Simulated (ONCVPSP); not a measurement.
**Pseudopotential generation, with input and output: Ir**

Iridium (Ir, Z = 77), core [Kr] 4d10, reference valence 4f14 5s2 5p6 5d7.5 6s1.5, valence charge 31. Computed at this level: ONCV potential, PBEsol, scalar-relativistic, made with ONCVPSP 4.0.1.

**Input**
```
# ATOM AND REFERENCE CONFIGURATION
# atsym  z   nc   nv     iexc    psfile
  Ir 77.00    9    5  -116133      upf
#
#   n    l    f
    1    0    2.00
    2    0    2.00
    2    1    6.00
    3    0    2.00
    3    1    6.00
    3    2   10.00
    4    0    2.00
    4    1    6.00
    4    2   10.00
    4    3   14.00
    5    0    2.00
    5    1    6.00
    5    2    7.50
    6    0    1.50
#
# PSEUDOPOTENTIAL AND OPTIMIZATION
# lmax
    3
#
#   l,   rc,      ep,       ncon, nbas, qcut
    0    1.80    0.00    3    6    6.60
    1    1.65    0.00    4    7    8.60
    2    1.80    0.00    4    9    7.60
    3    0.90    0.00    5   10   22.10
#
# LOCAL POTENTIAL
# lloc, lpopt,  rc(5),   dvloc0
    3    5    0.90    0.00
#
# VANDERBILT-KLEINMAN-BYLANDER PROJECTORs
# l, nproj, debl
    0    2    1.30
    1    2    3.50
    2    3    3.20
    3    0    1.80
#
# MODEL CORE CHARGE
# icmod, fcfact, rcfact
    2    0.98    0.85
#
# LOG DERIVATIVE ANALYSIS
# epsh1, epsh2, depsh
   -5.00    5.00    0.04
#
# OUTPUT GRID
# rlmax, drl
    6.00    0.01
#
# TEST CONFIGURATIONS
# ncnf
    4
# nvcnf
#   n    l    f
    5
    4    3   14.00
    5    0    2.00
    5    1    6.00
    5    2    7.00
    6    0    2.00
#
    5
    4    3   14.00
    5    0    2.00
    5    1    6.00
    5    2    7.00
    6    0    1.00
#
    5
    4    3   14.00
    5    0    2.00
    5    1    6.00
    5    2    7.00
    6    0    0.00
#
    6
    4    3   14.00
    5    0    2.00
    5    1    6.00
    5    2    7.00
    6    0    0.00
    6    1    2.00
#
```

Launched with:
```bash
oncvpsp.x < Ir.dat > Ir.out
```

**Log (extracts)**
```
ONCVPSP  (Optimized Norm-Conservinng Vanderbilt PSeudopotential)
scalar-relativistic version 4.0.1

#   n    l    f        energy (Ha)
    1    0    2.00    -2.7969939E+03
    2    0    2.00    -4.8925439E+02
    2    1    6.00    -4.2503455E+02
    3    0    2.00    -1.1438711E+02
    3    1    6.00    -9.5613361E+01
    3    2   10.00    -7.4953873E+01
    4    0    2.00    -2.4350644E+01
    4    1    6.00    -1.8193841E+01
    4    2   10.00    -1.0637403E+01
    4    3   14.00    -2.2371593E+00
    5    0    2.00    -3.5545070E+00
    5    1    6.00    -1.9656734E+00
    5    2    7.50    -2.3093230E-01
    6    0    1.50    -2.1953930E-01

Reference configufation results
  iterations    29
  all-electron total energy (Ha)   -1.78225133D+04

Begin loop to  construct optimized pseudo wave functions
and semi-local pseudopoentials for all angular momenta

Calculating optimized projector #   1

 for l=   0

    Fraction of norm inside rc  0.984201
    Optimizing pswf for qcut=   6.59 a_B^-1,  ecut=  21.73 Ha
    Residual kinetic energy error=  4.26D-06 Ha

    Energy error per electron        Cutoff
         Ha          eV             Ha
         0.01000     0.27211        5.90
         0.00100     0.02721       13.36
         0.00010     0.00272       17.14
         0.00001     0.00027       20.24

Calculating optimized projector #   2

 for l=   0

    Fraction of norm inside rc  0.114624
    Optimizing pswf for qcut=   6.59 a_B^-1,  ecut=  21.73 Ha
    Residual kinetic energy error=  7.71D-06 Ha

    Energy error per electron        Cutoff
         Ha          eV             Ha
         0.01000     0.27211        5.25
         0.00100     0.02721       13.87
         0.00010     0.00272       18.20
         0.00001     0.00027       21.62

   Wellstate for l =  1  n =  7
     eigenvalue =   1.5343
     asymptotic potential =   2.0343
     half-point radius =  3.7095

Calculating optimized projector #   1

 for l=   1

    Fraction of norm inside rc  0.900306
    Optimizing pswf for qcut=   8.60 a_B^-1,  ecut=  37.01 Ha
    Residual kinetic energy error=  6.05D-07 Ha

    Energy error per electron        Cutoff
         Ha          eV             Ha
         0.01000     0.27211       10.57
         0.00100     0.02721       22.69
         0.00010     0.00272       28.57
         0.00001     0.00027       32.62

Calculating optimized projector #   2

 for l=   1

    Fraction of norm inside rc  0.079300
    Optimizing pswf for qcut=   8.60 a_B^-1,  ecut=  37.01 Ha
    Residual kinetic energy error=  3.85D-06 Ha

    Energy error per electron        Cutoff
         Ha          eV             Ha
         0.01000     0.27211        9.85
         0.00100     0.02721       23.34
         0.00010     0.00272       30.12
         0.00001     0.00027       34.98

   Wellstate for l =  2  n =  7
     eigenvalue =   2.9691
     asymptotic potential =   3.4691
     half-point radius =  3.2969

   Wellstate for l =  2  n =  8
     eigenvalue =   6.1691
     asymptotic potential =   6.6691
     half-point radius =  3.1040

Calculating optimized projector #   1

 for l=   2

    Fraction of norm inside rc  0.616516
    Optimizing pswf for qcut=   7.61 a_B^-1,  ecut=  28.96 Ha
    Residual kinetic energy error=  3.03D-07 Ha

    Energy error per electron        Cutoff
         Ha          eV             Ha
         0.01000     0.27211       14.08
         0.00100     0.02721       18.52
         0.00010     0.00272       22.17
         0.00001     0.00027       25.07

Calculating optimized projector #   2

 for l=   2

    Fraction of norm inside rc  0.126414
    Optimizing pswf for qcut=   7.61 a_B^-1,  ecut=  28.96 Ha
    Residual kinetic energy error=  5.83D-07 Ha

    Energy error per electron        Cutoff
         Ha          eV             Ha
         0.01000     0.27211       15.51
         0.00100     0.02721       19.80
         0.00010     0.00272       22.99
         0.00001     0.00027       25.53

Calculating optimized projector #   3

 for l=   2

    Fraction of norm inside rc  0.137617
    Optimizing pswf for qcut=   7.61 a_B^-1,  ecut=  28.96 Ha
    Residual kinetic energy error=  2.44D-05 Ha

    Energy error per electron        Cutoff
         Ha          eV             Ha
         0.01000     0.27211       17.58
         0.00100     0.02721       22.95
         0.00010     0.00272       26.56
         0.00001     0.00027       38.95

Calculating optimized projector #   1

 for l=   3

    Fraction of norm inside rc  0.915097
    Optimizing pswf for qcut=  22.09 a_B^-1,  ecut= 243.91 Ha
    Residual kinetic energy error=  1.74D-06 Ha

    Energy error per electron        Cutoff
         Ha          eV             Ha
         0.01000     0.27211      178.45
         0.00100     0.02721      201.32
         0.00010     0.00272      218.74
         0.00001     0.00027      232.86

Construct Vanderbilt / Kleinmman-Bylander projectors

B matrix Hermiticity error, ll=   0
   1   2    5.2984E-04

  Orthonormal projector coefficients  5.2259E+01  1.9229E+00

B matrix Hermiticity error, ll=   1
   1   2   -5.3255E-04

  Orthonormal projector coefficients  3.7421E+01  1.5735E+00

B matrix Hermiticity error, ll=   2
   1   2   -3.7765E-04
   1   3    5.5569E-04
   2   3    3.2791E-04

  Orthonormal projector coefficients  3.0975E+01  1.9391E+00  1.9688E-01

Model core correction analysis
  based on d2Exc/dn_idn_j

d2excae - all-electron derivatives

   -2.825554D-02   -1.128900D-02   -7.831347D-03   -2.940448D-03
   -8.280826D-04
   -1.128888D-02   -2.859694D-02   -2.478210D-02   -1.190904D-02
   -1.630973D-03
   -7.831287D-03   -2.478215D-02   -2.435506D-02   -1.493632D-02
   -2.449792D-03
   -2.940442D-03   -1.190913D-02   -1.493638D-02   -1.697299D-02
   -1.086058D-02
   -8.280830D-04   -1.630966D-03   -2.449677D-03   -1.085876D-02
   -2.456562D-02

d2excps - pseudofunction derivatives with no core correction

   -5.253291D-02   -2.339500D-02   -1.165516D-02   -3.359282D-03
   -1.726933D-03
   -2.339520D-02   -2.597258D-02   -2.269781D-02   -1.121755D-02
   -1.621301D-03
   -1.165517D-02   -2.269771D-02   -2.478697D-02   -1.544384D-02
   -2.344589D-03
   -3.359290D-03   -1.121758D-02   -1.544390D-02   -1.727472D-02
   -1.083373D-02
   -1.726955D-03   -1.621125D-03   -2.344472D-03   -1.083191D-02
   -2.456067D-02

rms 2nd derivative error    6.102683E-03

amplitude prefactor, scale prefactor
   10.7445    1.2008

d2excps - pseudofunction derivatives with core correction

   -3.024375D-02   -1.568687D-02   -9.281481D-03   -2.983955D-03
   -1.064440D-03
   -1.568683D-02   -2.204254D-02   -2.133721D-02   -1.098644D-02
   -1.290866D-03
   -9.281423D-03   -2.133712D-02   -2.417847D-02   -1.535448D-02
   -2.233244D-03
   -2.983951D-03   -1.098645D-02   -1.535454D-02   -1.727571D-02
   -1.081264D-02
   -1.064441D-03   -1.290846D-03   -2.233126D-03   -1.081082D-02
   -2.453312D-02

rms 2nd derivative error    2.155542E-03

Pseudoatom total energy -485.656553

Diagnostic tests using Vanderbilt-Kleinman-Bylander pseudopotentials
  1 or more projectors used as specified by nproj input data

   l    rcore       rmatch      e in        delta e   norm test  slope test

   0   1.8107015   1.8656783  -3.5545070   0.0000063   1.0002618   1.0002369
   0   1.8107015   1.8656783  -0.2195393   0.0000077   1.0000515   1.0000018

   1   1.6553017   1.7055602  -1.9656734  -0.0000005   1.0001888   1.0001954
   1   1.6553017   1.7055602   1.5343266   0.0000583   1.0003373   1.0003373

   2   1.8107015   1.8656783  -0.2309323   0.0000028   1.0000967   1.0001165
   2   1.8107015   1.8656783   2.9690677   0.0000629   1.0003307   1.0003307
   2   1.8107015   1.8656783   6.1690677  -0.0002873   1.0015699   1.0015699

   3   0.9046511   0.9321182  -2.2371593  -0.0000202   0.9999855   1.0000302

 Testing for bound ghosts
   n   l    E NL Schr. Eq   E Basis Diag.   E Cutoff

       0                      -34.993582     39.61  WARNING - GHOST(-)
   1   0       -3.554501       -3.527805     39.61
   2   0       -0.219532       -0.193267     39.61

       1                      -17.885546     81.73  WARNING - GHOST(-)
   2   1       -1.965674       -1.960710     81.73

   3   2       -0.230930       -0.228309    169.01

 Testing for highly-localized positive-energy ghosts
       l    <radius>/rc     E Basis Diag.   E Cutoff

       0        0.942056        4.010003     39.61  WARNING - GHOST(+)

       2        0.193754        6.584725    169.01  WARNING - GHOST(+)

Test configuration 0

   n   l     f        eae           eps        diff
   1   0  2.0000-2796.99394399
   2   0  2.0000 -489.25439010
   2   1  6.0000 -425.03455147
   3   0  2.0000 -114.38711348
   3   1  6.0000  -95.61336087
   3   2 10.0000  -74.95387284
   4   0  2.0000  -24.35064390
   4   1  6.0000  -18.19384087
   4   2 10.0000  -10.63740302
   4   3 14.0000   -2.23715928   -2.23717952   -2.02D-05
   5   0  2.0000   -3.55450701   -3.55450072    6.30D-06
   5   1  6.0000   -1.96567337   -1.96567387   -5.02D-07
   5   2  7.5000   -0.23093230   -0.23092952    2.78D-06
   6   0  1.5000   -0.21953930   -0.21953159    7.71D-06

    Total energies and differences
      AE_ref= -1.78225133D+04  AE_tst= -1.78225133D+04  dif=  0.00D+00
      PS_ref= -4.85656553D+02  PS_tst= -4.85656553D+02  dif=  3.64D-12
      PSP excitation error= -3.64D-12

Test configuration 1

   n   l     f        eae           eps        diff
   1   0  2.0000-2797.04286189
   2   0  2.0000 -489.30546027
   2   1  6.0000 -425.08556235
   3   0  2.0000 -114.43757125
   3   1  6.0000  -95.66381493
   3   2 10.0000  -75.00453852
   4   0  2.0000  -24.40083712
   4   1  6.0000  -18.24405828
   4   2 10.0000  -10.68770836
   4   3 14.0000   -2.28732697   -2.28336247    3.96D-03
   5   0  2.0000   -3.60282958   -3.60148438    1.35D-03
   5   1  6.0000   -2.01094417   -2.01074469    1.99D-04
   5   2  7.0000   -0.26371846   -0.26385272   -1.34D-04
   6   0  2.0000   -0.23428292   -0.23416257    1.20D-04

    Total energies and differences
      AE_ref= -1.78225133D+04  AE_tst= -1.78225031D+04  dif=  1.02D-02
      PS_ref= -4.85656553D+02  PS_tst= -4.85646339D+02  dif=  1.02D-02
      PSP excitation error=  5.33D-06

Test configuration 2

   n   l     f        eae           eps        diff
   1   0  2.0000-2797.35000062
   2   0  2.0000 -489.61024454
   2   1  6.0000 -425.39040683
   3   0  2.0000 -114.74279977
   3   1  6.0000  -95.96904681
   3   2 10.0000  -75.30957565
   4   0  2.0000  -24.70632355
   4   1  6.0000  -18.54951950
   4   2 10.0000  -10.99307103
   4   3 14.0000   -2.59271114   -2.59332731   -6.16D-04
   5   0  2.0000   -3.90897825   -3.90920230   -2.24D-04
   5   1  6.0000   -2.31816123   -2.31817922   -1.80D-05
   5   2  7.0000   -0.56467799   -0.56466032    1.77D-05
   6   0  1.0000   -0.50033700   -0.50035336   -1.64D-05

    Total energies and differences
      AE_ref= -1.78225133D+04  AE_tst= -1.78221382D+04  dif=  3.75D-01
      PS_ref= -4.85656553D+02  PS_tst= -4.85281397D+02  dif=  3.75D-01
      PSP excitation error= -5.88D-05

Test configuration 3

   n   l     f        eae           eps        diff
   1   0  2.0000-2797.69684865
   2   0  2.0000 -489.95387884
   2   1  6.0000 -425.73413189
   3   0  2.0000 -115.08673252
   3   1  6.0000  -96.31298425
   3   2 10.0000  -75.65329371
   4   0  2.0000  -25.05043961
   4   1  6.0000  -18.89358776
   4   2 10.0000  -11.33698778
   4   3 14.0000   -2.93654030   -2.94358783   -7.05D-03
   5   0  2.0000   -4.25288652   -4.25550619   -2.62D-03
   5   1  6.0000   -2.66250018   -2.66297218   -4.72D-04
   5   2  7.0000   -0.89820945   -0.89810108    1.08D-04

    Total energies and differences
      AE_ref= -1.78225133D+04  AE_tst= -1.78214952D+04  dif=  1.02D+00
      PS_ref= -4.85656553D+02  PS_tst= -4.84638018D+02  dif=  1.02D+00
      PSP excitation error= -4.54D-04

Test configuration 4

   n   l     f        eae           eps        diff
   1   0  2.0000-2797.17444774
   2   0  2.0000 -489.43455251
   2   1  6.0000 -425.21460472
   3   0  2.0000 -114.56755607
   3   1  6.0000  -95.79378627
   3   2 10.0000  -75.13427978
   4   0  2.0000  -24.53127148
   4   1  6.0000  -18.37444574
   4   2 10.0000  -10.81796026
   4   3 14.0000   -2.41760137   -2.42247096   -4.87D-03
   5   0  2.0000   -3.73396435   -3.73550577   -1.54D-03
   5   1  6.0000   -2.14259021   -2.14275748   -1.67D-04
   5   2  7.0000   -0.38486282   -0.38475453    1.08D-04
   6   1  2.0000   -0.10456473   -0.10457888   -1.42D-05

    Total energies and differences
      AE_ref= -1.78225133D+04  AE_tst= -1.78220946D+04  dif=  4.19D-01
      PS_ref= -4.85656553D+02  PS_tst= -4.85237779D+02  dif=  4.19D-01
      PSP excitation error= -1.00D-04
```

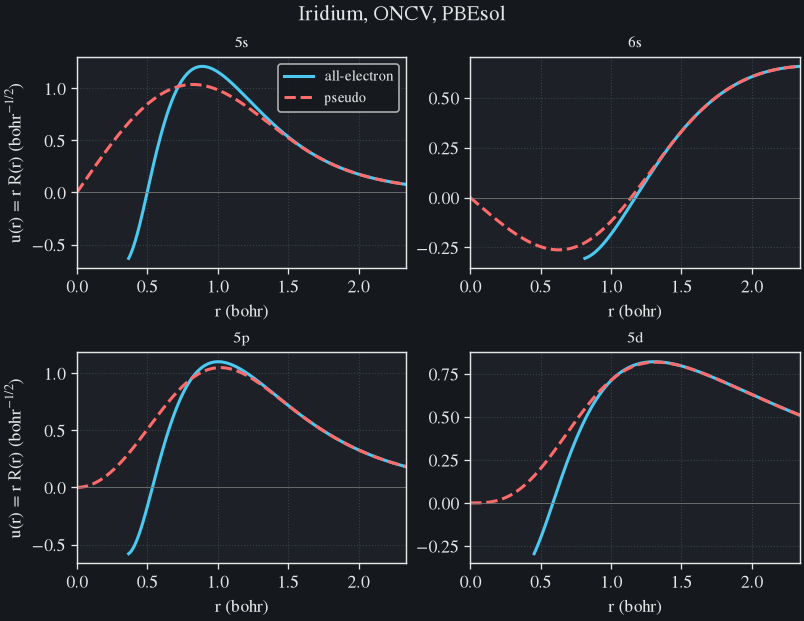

All-electron valence functions (solid) with their pseudo partners (dashed). The innermost oscillations of some all-electron curves aren't drawn. Reference configuration 4f14 5s2 5p6 5d7.5 6s1.5.

- Matching radii: 5s at 1.80 bohr; 6s at 1.80 bohr; 5p at 1.65 bohr; 5d at 1.80 bohr. The curves merge smoothly, so the plot gives these only roughly.
- Nodes of the pseudo-waves: 5s has no node; 6s has a node at about 1.1 bohr; 5p has no node; 5d has no node. A node in 6s is expected, since a lower shell of the same l is also in the valence and the two must stay orthogonal.
- Cutoffs needed: 201 Ha (loose) and 219 Ha (tight), as the cutoffs at which the residual kinetic energy of the hardest occupied pseudo-wave falls to 1 and 0.1 mHa per electron. The potential isn't sound: its ghost test gives GHOST(-) flagged for s at -952.2 eV, p at -486.7 eV; GHOST(+) flagged for s at 109.1 eV, d at 179.2 eV.

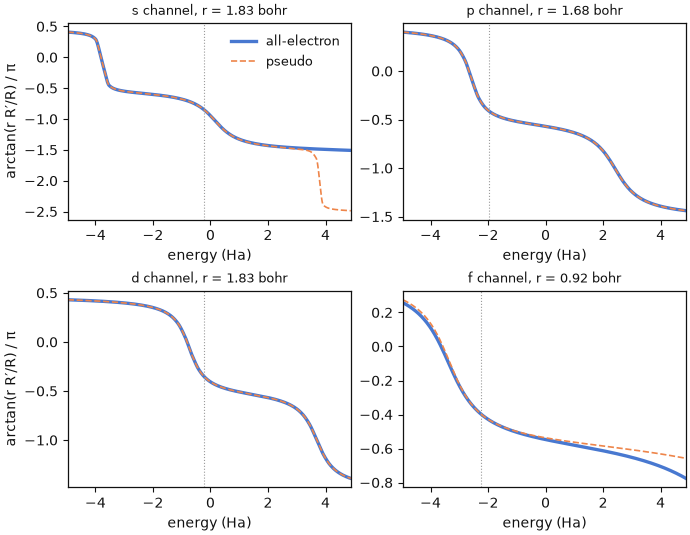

Unwrapped phase arctan(r R′/R) in units of π against energy, all-electron (solid) and pseudo (dashed); the pseudo phase is matched to the all-electron one at the reference energy. Here R(r) is the radial function. A near-vertical step is a level narrower than the spacing of the points behind the curves. The dotted line marks the reference energy of the channel.

- Ghost states: Going away from the reference energies, the phases part by more than π/2 in: s at about 3.8 Ha (above its reference energy, pseudo phase lower, at the flagged ghost). Such a step is either a state that only one of the two atoms has or an ordinary level shifted in energy. The separate test gives: GHOST(-) flagged for s at -952.2 eV, p at -486.7 eV; GHOST(+) flagged for s at 109.1 eV, d at 179.2 eV. The bound ghosts lie below the range of the plot.
- Range over which the phases agree within 0.05 rad: s: up to about 3.0 Ha; p: over the whole range drawn; d: over the whole range drawn; f: between about -3.2 and 0.8 Ha.

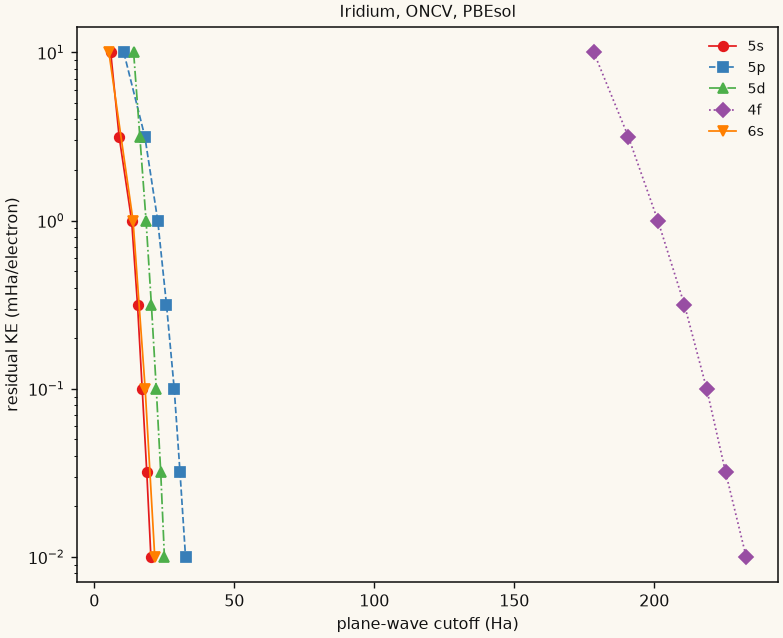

Residual kinetic energy of the pseudo-waves (the first of each channel, and further valence shells) beyond the plane-wave cutoff, as the generator prints it.

- Cutoffs for the occupied states: 201 Ha for 1 mHa and 219 Ha for 0.1 mHa per electron. The first is set by 4f.
- Hardest wave at 1 mHa per electron: 4f, with rc = 0.90 bohr and qcut = 22.1 1/bohr. The optimisation minimises, but can't always remove, the kinetic energy above qcut²/2 = 244.2 Ha, and a larger rc would as a rule soften the wave at some cost in transferability.
- Cutoffs for 1 mHa per electron: 4f: 201 Ha; 5p: 23 Ha; 5d: 19 Ha; 6s: 14 Ha; 5s: 13 Ha.

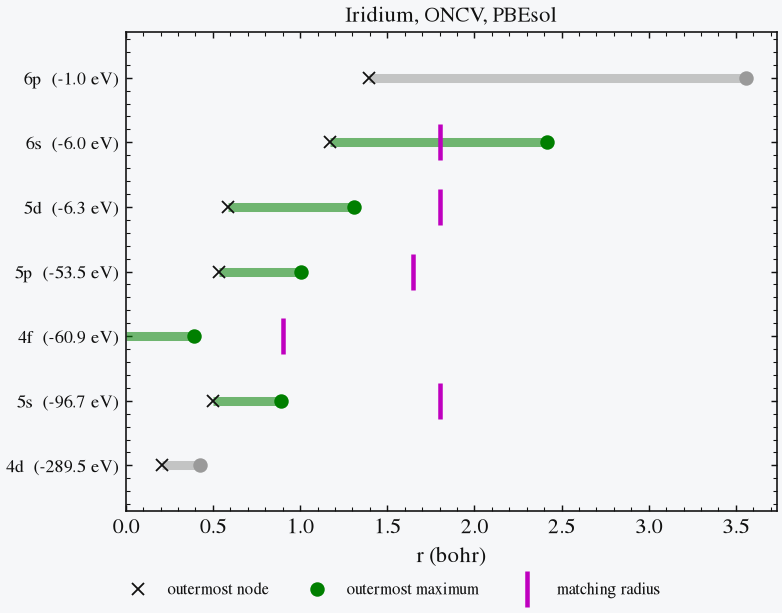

Outer shells of the all-electron reference atom: each bar runs from the outermost node (or the nucleus) to the outermost maximum of u(r); the tick is the radius chosen for the pseudo-wave. Shells without a tick have no pseudo-wave of their own. Levels, nodes and maxima are from ld1.x, scalar-relativistic.

- Radii against the shells: 5s: 1.80 bohr, outside the maximum; 4f: 0.90 bohr, outside the maximum; 5p: 1.65 bohr, outside the maximum; 5d: 1.80 bohr, outside the maximum; 6s: 1.80 bohr, between node and maximum.

**Key numbers**

- outcome: generated, with a ghost state
- cutoffs needed: 201 Ha and 219 Ha (the cutoffs at which the residual kinetic energy of the hardest occupied pseudo-wave falls to 1 and 0.1 mHa per electron)
- ghost test: GHOST(-) flagged for s at -952.2 eV, p at -486.7 eV; GHOST(+) flagged for s at 109.1 eV, d at 179.2 eV
- largest excitation error: -12 meV (all-electron minus pseudo) for 4f14 5s2 5p6 5d7 6s0, out of 4 test configurations
- rms error of d²Exc/dni dnj: 6.10 mHa without and 2.16 mHa with the model core
- range over which the phases arctan(r R′/R) at the test radius agree within 0.05 rad (a looser test near the poles than one of phase shifts): s: up to about 3.0 Ha; p: over the whole range computed; d: over the whole range computed; f: between about -3.2 and 0.8 Ha
- hardware: 1 CPU thread, shared host
- wall time: 5.2 s

**Notes**

The potential has a bound ghost state, so it can't be used as it stands. The scattering phases part by more than π/2 and stay apart in s from about 3.8 Ha: a level there is either far displaced or one that only the pseudo-atom has.
